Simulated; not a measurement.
# BF3H2O: the cost of one run

Program: an electronic-structure code. Level of theory: RKS BHLYP/def2-SVP. These are calculated values, not measurements.

1 further run of the same task is left out (it didn't finish).

## Step 1: The starting structure

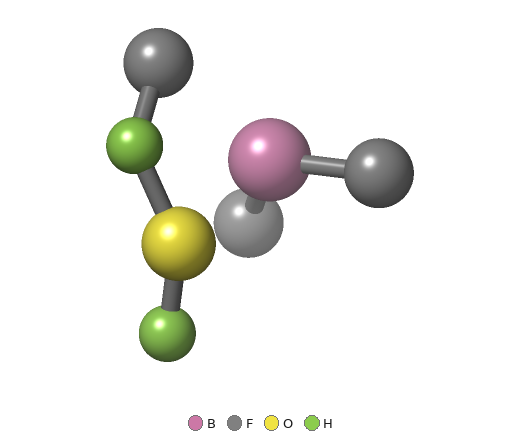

The starting structure, seen from a chosen angle (boron pink, fluorine grey, oxygen yellow, hydrogen green).

Structure file:

```xyz
7

B     0.0000    0.0000    0.0000
F     0.0000    0.0000    1.6700
F     1.1431    0.0000   -0.6600
F    -1.1431    0.0000   -0.6600
O     0.0715   -1.6212    0.5392
H    -0.4750   -2.2058   -0.0770
H     0.0453   -1.0266    1.5024
```

## Step 2: Pulling towards end A

Springs on the bonds that form and break draw the guess towards this end; the thresholds are loose.

Input file input.yaml:

```yaml
crystal:
  periodic: [false, false, false]
  atoms:
    - { symbol: B, position_ang: [0.0, 0.0, 0.0] }
    - { symbol: F, position_ang: [0.0, 0.0, 1.67] }
    - { symbol: F, position_ang: [1.1431, 0.0, -0.66] }
    - { symbol: F, position_ang: [-1.1431, 0.0, -0.66] }
    - { symbol: O, position_ang: [0.0715, -1.6212, 0.5392] }
    - { symbol: H, position_ang: [-0.475, -2.2058, -0.077] }
    - { symbol: H, position_ang: [0.0453, -1.0266, 1.5024] }
basis:
  gaussian: { orbitals: def2-SVP }
hamiltonian:
  xc: { name: BHLYP }
relax:
  f_tol: 0.15
  max_steps: 25
  restrain:
    - { distance: [0, 4], at: 2.61, k: 30.0 }
    - { distance: [6, 1], at: 2.12, k: 30.0 }
    - { distance: [0, 1], at: 1.32, k: 30.0 }
    - { distance: [6, 4], at: 1.01, k: 30.0 }
```

Run with:

```bash
> dft run input.yaml --threads 1 --pin off --max-ram 2048MiB --backend cpu --events-out ev --progress --plain --runs-dir out
```

**Question.** How long does this run take on 1 thread of Arm Neoverse V1, shared host, and how much memory does it need?

About 32 s, with a peak of 0.15 GiB.
